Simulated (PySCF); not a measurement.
# Core-level calculation of CH5AsBN

The run: core-level calculation of CH5AsBN. Method and program: delta-SCF UKS HF, pcX-2 on the ionised atom, pcseg-1 elsewhere, spin-free X2C (PySCF 2.14.0).

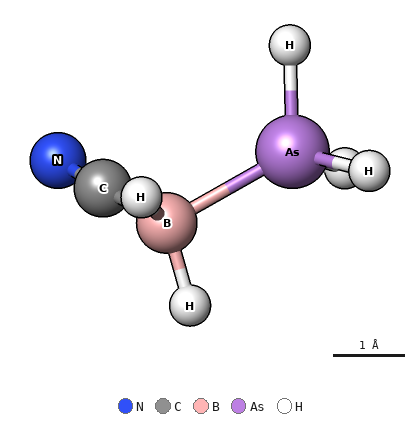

Fig. 1: The input geometry (ball-and-stick view, seen at a tilt).

The input
```
{"job": {"kind": "xps", "xc": "HF"}, "charge": 0, "multiplicity": 1}
N      2.002798     1.913114     0.534845
C      1.534878     0.948269     0.090045
B      0.851769    -0.336528    -0.483933
As    -1.088833    -0.225345     0.211160
H      0.714961    -0.347595    -1.692264
H      1.254520    -1.383633    -0.014605
H     -1.294941    -0.209137     1.702057
H     -2.009576    -1.346794    -0.189565
H     -1.908491     0.971026    -0.192040
```

The first line tells a small driver script what to run in PySCF; the rest is the geometry in Å.

Hardware: 1 CPU thread, shared host.

Command:
```bash
OMP_NUM_THREADS=1 python <driver script> task.json out
```

Log
```
ground state, core basis on atom 0 (N), 125 functions
  cycle   1  E = -2373.28988309  |g| = 4.69e-01
  cycle   2  E = -2373.34352786  |g| = 3.71e-01
  cycle   3  E = -2373.37187938  |g| = 6.88e-02
  cycle   4  E = -2373.37388572  |g| = 1.51e-02
  cycle   5  E = -2373.37398383  |g| = 3.93e-03
  cycle   6  E = -2373.37399219  |g| = 1.52e-03
  cycle   7  E = -2373.37399356  |g| = 4.56e-04
  E(ground) = -2373.37399356 Eh
hole in N 1s of atom 0
  cycle   1  E = -2357.82096636  |g| = 1.82e+00
  cycle   2  E = -2358.09683290  |g| = 1.22e+00
  cycle   3  E = -2358.50562525  |g| = 2.07e-01
  cycle   4  E = -2358.52216437  |g| = 5.35e-02
  cycle   5  E = -2358.52412175  |g| = 2.55e-02
  cycle   6  E = -2358.52596129  |g| = 1.92e-02
  cycle   7  E = -2358.52797471  |g| = 1.25e-02
  cycle   8  E = -2358.52885251  |g| = 4.15e-03
  cycle   9  E = -2358.52887773  |g| = 9.00e-04
  cycle  10  E = -2358.52887931  |g| = 3.04e-04
  E(ion) = -2358.52887931 Eh   <S^2> = 0.9351   hole on atom = 1.000   binding energy = 403.956 eV
ground state, core basis on atom 1 (C), 125 functions
  cycle   1  E = -2373.36586788  |g| = 3.11e-02
  cycle   2  E = -2373.36593350  |g| = 1.73e-02
  cycle   3  E = -2373.36599061  |g| = 6.14e-03
  cycle   4  E = -2373.36599853  |g| = 3.43e-04
  E(ground) = -2373.36599853 Eh
hole in C 1s of atom 1
  cycle   1  E = -2362.13031344  |g| = 1.48e+00
  cycle   2  E = -2362.32796330  |g| = 9.78e-01
  cycle   3  E = -2362.62228282  |g| = 3.09e-01
  cycle   4  E = -2362.65902214  |g| = 5.81e-02
  cycle   5  E = -2362.66164823  |g| = 2.89e-02
  cycle   6  E = -2362.66390701  |g| = 2.81e-02
  cycle   7  E = -2362.66610888  |g| = 2.78e-02
  cycle   8  E = -2362.67093364  |g| = 2.63e-02
  cycle   9  E = -2362.63619266  |g| = 1.40e-01
  cycle  10  E = -2362.67939692  |g| = 8.22e-03
  cycle  11  E = -2362.67964052  |g| = 7.48e-03
  cycle  12  E = -2362.67980298  |g| = 4.00e-03
  cycle  13  E = -2362.67987674  |g| = 2.70e-04
  cycle  14  E = -2362.67987709  |g| = 1.05e-04
  E(ion) = -2362.67987709 Eh   <S^2> = 1.3466   hole on atom = 1.000   binding energy = 290.784 eV
ground state, core basis on atom 2 (B), 125 functions
  cycle   1  E = -2373.35451711  |g| = 2.37e-02
  cycle   2  E = -2373.35459614  |g| = 3.83e-03
  cycle   3  E = -2373.35460127  |g| = 1.59e-03
  cycle   4  E = -2373.35460196  |g| = 5.63e-04
  cycle   5  E = -2373.35460206  |g| = 2.72e-04
  E(ground) = -2373.35460206 Eh
hole in B 1s of atom 2
  cycle   1  E = -2365.75385045  |g| = 1.16e+00
  cycle   2  E = -2366.03436144  |g| = 5.55e-01
  cycle   3  E = -2366.16359923  |g| = 1.68e-01
  cycle   4  E = -2366.17477782  |g| = 6.59e-02
  cycle   5  E = -2366.17684698  |g| = 1.44e-02
  cycle   6  E = -2366.17723346  |g| = 9.34e-03
  cycle   7  E = -2366.17754208  |g| = 4.90e-03
  cycle   8  E = -2366.17765037  |g| = 3.18e-03
  cycle   9  E = -2366.17769089  |g| = 2.91e-03
  cycle  10  E = -2366.17775055  |g| = 2.64e-03
  cycle  11  E = -2366.17783920  |g| = 2.27e-03
  cycle  12  E = -2366.17795602  |g| = 1.56e-03
  cycle  13  E = -2366.17801173  |g| = 8.29e-04
  cycle  14  E = -2366.17802071  |g| = 3.17e-04
  E(ion) = -2366.17802071 Eh   <S^2> = 0.8372   hole on atom = 1.000   binding energy = 195.285 eV
```

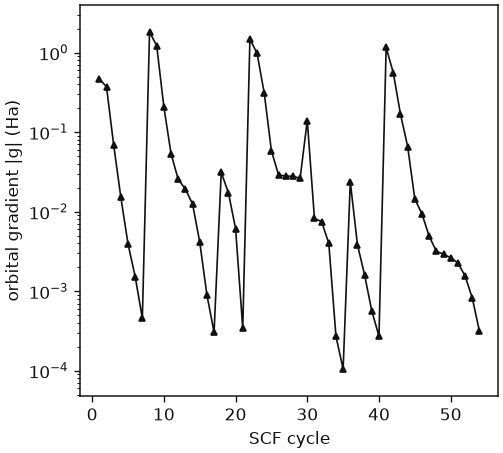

Fig. 2: Convergence of the self-consistent field: orbital gradient |g| against the SCF cycle. All cycles printed in the log are drawn one after another.

Summary

```json
{"quantity": "outcome", "value": "converged"}
{"quantity": "wall time", "value": "10 s"}
{"quantity": "peak memory", "value": "0.48 GiB"}
```

Remarks

The core-hole state is spin-contaminated.

Hardware used: one thread of Arm Neoverse V1. The machine was shared with other jobs.
